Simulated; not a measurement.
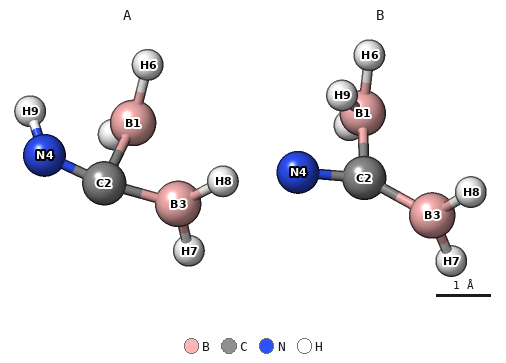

Two geometries of CH5B2N, drawn at one scale. One is the start of a relaxation, the other its converged end. Style: ball-and-stick. Shown from a free direction.

Theory: RKS PBE-D4/def2-SVP. Settings: force threshold 0.03 eV/Å; at most 250 steps.

**Which one is relaxed?**

Structure A is the relaxed one. It is one of the separated reactants of a reaction. Over 21 accepted moves (23 points after the start) the energy falls by 3.241 eV. The largest force component goes from 4.5 to 0.017 eV/Å. The line search rejected the trial steps at points 15, 18 of the run. The atom that moves furthest after the best rigid fit is an H atom (1.18 Å). Largest moves by element: H 1.18 Å, B 0.50 Å, C 0.38 Å, N 0.35 Å. Some distances before and after: B–H 1.150 → 2.042 Å, B–B 2.656 → 1.973 Å, H–N 1.677 → 1.049 Å, B–C 1.572 → 1.716 Å. New bonds form, among them: H–N (1.68 → 1.05 Å). Bonds break, among them: B–H (1.15 → 2.04 Å). Among the angles between lasting bonds that change: B–C–B 120.3° → 76.2°, B–C–N 148.6° → 167.2°, C–B–H 117.5° → 115.0°.

Run time: the run behind this (9 atoms in its input) took 28 s of wall time on 2 threads of Arm Neoverse V2. Launch command: `dft run in.yaml --threads 2 --pin off --events-out ev --progress --plain --max-ram 4352MiB`. The host was shared with other jobs. The program was a development build.
